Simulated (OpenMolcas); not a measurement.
# Run report: CH5BN, single-point calculation (part 1 of 3)

CH5BN, multiplicity 2, SMILES B[N]C, computed with CASSCF/ANO-RCC-VDZ, DKH2 (OpenMolcas 26.06).

The geometry comes from this level: PBE0-D4/def2-TZVP.

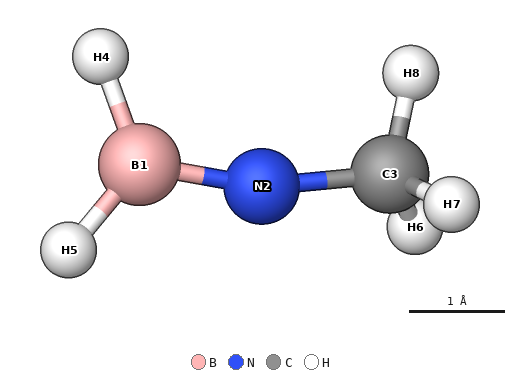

Figure 1. The structure (ball-and-stick view, seen at a tilt; atoms are numbered from 1 in the order of the input). Bond lengths as drawn: B–H 1.20 to 1.21 Å, B–N 1.33 Å, C–H 1.10 Å and C–N 1.39 Å.

## Input
```
&GATEWAY
 COORD
 8
 angstrom
 B       -0.373900       1.096100      -0.965000
 N        0.058500       0.275600      -0.008700
 C        0.339600      -0.835900       0.776800
 H       -1.007800       0.632300      -1.885400
 H       -0.143000       2.276400      -0.921600
 H       -0.096400      -0.755000       1.778600
 H        1.416200      -1.018200       0.865300
 H       -0.101000      -1.728600       0.304400
 BASIS=ANO-RCC-MB
 GROUP=NoSym

&SEWARD

&RASSCF
 FILEORB=$CurrDir/step1.RasOrb
 ALTER=2
 1 10 11
 1 13 19
 SPIN=2
 NACTEL=3 0 0
 INACTIVE=10
 RAS2=3
 ORBLISTING=Nothing
>>> COPY $Project.RunFile RUNFIL1
>>> COPY $Project.RasOrb INPORB

&GATEWAY
 COORD
 8
 angstrom
 B       -0.373900       1.096100      -0.965000
 N        0.058500       0.275600      -0.008700
 C        0.339600      -0.835900       0.776800
 H       -1.007800       0.632300      -1.885400
 H       -0.143000       2.276400      -0.921600
 H       -0.096400      -0.755000       1.778600
 H        1.416200      -1.018200       0.865300
 H       -0.101000      -1.728600       0.304400
 BASIS=ANO-RCC-VDZ
 GROUP=NoSym

&SEWARD
>>> COPY $Project.RunFile RUNFIL2

&EXPBAS

&RASSCF
 FILEORB=$Project.ExpOrb
 SPIN=2
 NACTEL=3 0 0
 INACTIVE=10
 RAS2=3
 ORBLISTING=NoCore
 ORBAPPEAR=Compact
```

Hardware: 1 thread of Intel Xeon @ 2.50GHz (Skylake/Cascade Lake), 160 GiB of memory available, shared host.

Launched with:
```bash
export MOLCAS_MEM=1860
pymolcas step2.input > step2.log
```

## Output
```
--- Start Module: gateway ---

                                              &GATEWAY

                       available to each process: 1.9 GB of memory, 1 thread

++    Symmetry information:
      ---------------------

                    Character Table for C1

                             E
                    a        1  x, y, xy, Rz, z, xz, Ry, yz, Rx, I
--

++    Basis set information:
      ----------------------

      Basis set label: B.ANO-RCC...2S1P.

      Electronic valence basis set:
      ------------------
      Associated Effective Charge   5.000000 au
      Associated Actual Charge      5.000000 au
      Nuclear Model: Point charge

      Shell  nPrim  nBasis  Cartesian Spherical Contaminant
         s      14       2        X
         p       9       1        X

      Basis set label: N.ANO-RCC...2S1P.

      Electronic valence basis set:
      ------------------
      Associated Effective Charge   7.000000 au
      Associated Actual Charge      7.000000 au
      Nuclear Model: Point charge

      Shell  nPrim  nBasis  Cartesian Spherical Contaminant
         s      14       2        X
         p       9       1        X

      Basis set label: C.ANO-RCC...2S1P.

      Electronic valence basis set:
      ------------------
      Associated Effective Charge   6.000000 au
      Associated Actual Charge      6.000000 au
      Nuclear Model: Point charge

      Shell  nPrim  nBasis  Cartesian Spherical Contaminant
         s      14       2        X
         p       9       1        X

      Basis set label: H.ANO-RCC...1S.

      Electronic valence basis set:
      ------------------
      Associated Effective Charge   1.000000 au
      Associated Actual Charge      1.000000 au
      Nuclear Model: Point charge

      Shell  nPrim  nBasis  Cartesian Spherical Contaminant
         s       8       1        X
--

++    Molecular structure info:
      -------------------------

                    ************************************************
                    **** Cartesian Coordinates / bohr, angstrom ****
                    ************************************************

     Center  Label                x              y              z                     x              y              z
        1      B1              -0.706569       2.071329      -1.823586             -0.373900       1.096100      -0.965000
        2      N2               0.110549       0.520809      -0.016441              0.058500       0.275600      -0.008700
        3      C3               0.641751      -1.579622       1.467939              0.339600      -0.835900       0.776800
        4      H4              -1.904466       1.194874      -3.562890             -1.007800       0.632300      -1.885400
        5      H5              -0.270231       4.301773      -1.741572             -0.143000       2.276400      -0.921600
        6      H6              -0.182170      -1.426743       3.361067             -0.096400      -0.755000       1.778600
        7      H7               2.676230      -1.924119       1.635180              1.416200      -1.018200       0.865300
        8      H8              -0.190862      -3.266581       0.575233             -0.101000      -1.728600       0.304400

                    ***************************************
                    *    InterNuclear Distances / bohr    *
                    ***************************************

               1 B1            2 N2            3 C3            4 H4            5 H5            6 H6
    1 B1       0.000000
    2 N2       2.517453        0.000000
    3 C3       5.097209        2.626284        0.000000
    4 H4       2.286550        4.134241        6.284130        0.000000
    5 H5       2.274202        4.173339        6.761913        3.954838        0.000000
    6 H6       6.276315        3.909757        2.070302        7.601339        7.672064        0.000000
    7 H7       6.274551        3.910018        2.070206        7.598080        7.671102        3.375873
    8 H8       5.874824        3.845158        2.082306        6.321793        7.915419        3.338555

               7 H7            8 H8
    7 H7       0.000000
    8 H8       3.338549        0.000000

                    *******************************************
                    *    InterNuclear Distances / angstrom    *
                    *******************************************

               1 B1            2 N2            3 C3            4 H4            5 H5            6 H6
    1 B1       0.000000
    2 N2       1.332179        0.000000
    3 C3       2.697327        1.389770        0.000000
    4 H4       1.209990        2.187746        3.325418        0.000000
    5 H5       1.203456        2.208436        3.578250        2.092810        0.000000
    6 H6       3.321283        2.068954        1.095557        4.022455        4.059881        0.000000
    7 H7       3.320349        2.069092        1.095506        4.020731        4.059373        1.786435
    8 H8       3.108823        2.034770        1.101909        3.345349        4.188659        1.766687

               7 H7            8 H8
    7 H7       0.000000
    8 H8       1.766684        0.000000

                    **************************************
                    *    Valence Bond Angles / degree    *
                    **************************************
                          Atom centers                 Phi
                      2 N2       1 B1       4 H4       118.69
                      2 N2       1 B1       5 H5       121.06
                      4 H4       1 B1       5 H5       120.26
                      1 B1       2 N2       3 C3       164.57
                      2 N2       3 C3       6 H6       112.17
                      2 N2       3 C3       7 H7       112.18
                      2 N2       3 C3       8 H8       108.95
                      6 H6       3 C3       7 H7       109.24
                      6 H6       3 C3       8 H8       107.02
                      7 H7       3 C3       8 H8       107.02

           ***************************************************************
           *              Valence Dihedral Angles / degree               *
           ***************************************************************
                    Atom centers                       Phi1     Phi2     Theta
           3 C3       2 N2       1 B1       4 H4        164.57   118.69     0.25
           3 C3       2 N2       1 B1       5 H5        164.57   121.06  -179.76
           1 B1       2 N2       3 C3       6 H6        164.57   112.17  -118.64
           1 B1       2 N2       3 C3       7 H7        164.57   112.18   117.97
           1 B1       2 N2       3 C3       8 H8        164.57   108.95    -0.34
--

            Nuclear Potential Energy             63.85864530 au

--- Stop Module: gateway /rc=_RC_ALL_IS_WELL_ ---

--- Start Module: seward ---

                                              &SEWARD

                       available to each process: 1.9 GB of memory, 1 thread

               SEWARD will generate:
                  Multipole Moment integrals up to order  2
                  Kinetic Energy integrals
                  Nuclear Attraction integrals (point charge)
                  One-Electron Hamiltonian integrals
                  Velocity integrals
                  Relativistic Douglas-Kroll-Hess integrals:
                    - Parametrization         : EXP
                    - DKH order of Hamiltonian: 2
                    - DKH order of Properties : 0
                         - multipole moment operators
                         - electric potential operators
                         - contact operators
                  Orbital angular momentum around (  0.0380   0.2381  -0.0576 )
                  Velocity quadrupole around (  0.0380   0.2381  -0.0576 )
                  Atomic mean-field integrals
                  Two-Electron Repulsion integrals

                   Integrals are discarded if absolute value <: 1.00E-14
                   Integral cutoff threshold is set to       <: 1.00E-16

            Nuclear Potential Energy             63.85864530 au

      Basis set specifications :
      Symmetry species         a
      Basis functions           20

--- Stop Module: seward /rc=_RC_ALL_IS_WELL_ ---
--- Module seward spent 2 seconds ---

--- Start Module: rasscf ---

                                              &RASSCF

                       available to each process: 1.9 GB of memory, 1 thread

      Header of the ONEINT file:
      --------------------------

      OrdInt status: non-squared

      Cartesian coordinates in angstrom:
      -----------------------------------------------------
      No.  Label        X            Y            Z
      -----------------------------------------------------
       1   B1        -0.37390000   1.09610000  -0.96500000
       2   N2         0.05850000   0.27560000  -0.00870000
       3   C3         0.33960000  -0.83590000   0.77680000
       4   H4        -1.00780000   0.63230000  -1.88540000
       5   H5        -0.14300000   2.27640000  -0.92160000
       6   H6        -0.09640000  -0.75500000   1.77860000
       7   H7         1.41620000  -1.01820000   0.86530000
       8   H8        -0.10100000  -1.72860000   0.30440000
      -----------------------------------------------------
      Nuclear repulsion energy =   63.85864530

++    Wave function specifications:
      -----------------------------

      Number of closed shell electrons          20
      Number of electrons in active shells       3
      Max number of holes in RAS1 space          0
      Max nr of electrons in RAS3 space          0
      Number of inactive orbitals               10
      Number of active orbitals                  3
      Number of secondary orbitals               7
      Spin quantum number                      0.5
      State symmetry                             1
--

++    Orbital specifications:
      -----------------------

      Symmetry species                           1
                                                 a
      Frozen orbitals                            0
      Inactive orbitals                         10
      Active orbitals                            3
      RAS1 orbitals                              0
      RAS2 orbitals                              3
      RAS3 orbitals                              0
      Secondary orbitals                         7
      Deleted orbitals                           0
      Number of basis functions                 20
--

++    CI expansion specifications:
      ----------------------------

      Number of CSFs                             8
      Number of determinants                     9
      Number of root(s) required                 1
      Root chosen for geometry opt.              1
      CI root used                               1

      highest root included in the CI            1
      max. size of the explicit Hamiltonian      8
--

++    Optimization specifications:
      ----------------------------

      RASSCF algorithm: Conventional
      Maximum number of macro iterations       200
      Maximum number of SX iterations          100
      Threshold for RASSCF energy            1.000E-08
      Threshold for max MO rotation          1.000E-01
      Threshold for max BLB element          1.000E-04
      Level shift parameter                  5.000E-01
      Make Quasi-Newton update
--

      The MO-coefficients are taken from the file:
      step1.RasOrb
      Title: RASSCF canonical orbitals for CASPT2

      Total molecular charge    0.00

      Molecular orbitals exchanged:
        In symmetry  1 :  10  11
        In symmetry  1 :  13  19

      ************************************************************************************************************************
      *                                            Wave function control section                                             *
      ************************************************************************************************************************

                                         RASSCF iterations: Energy and convergence statistics
                                         ----------------------------------------------------
```

Time and hardware: the OpenMolcas run behind this (8 atoms in its input) needed 8.1 s of wall time on one thread of Intel Xeon Platinum 8259CL (Skylake/Cascade Lake). The machine was shared with other jobs.
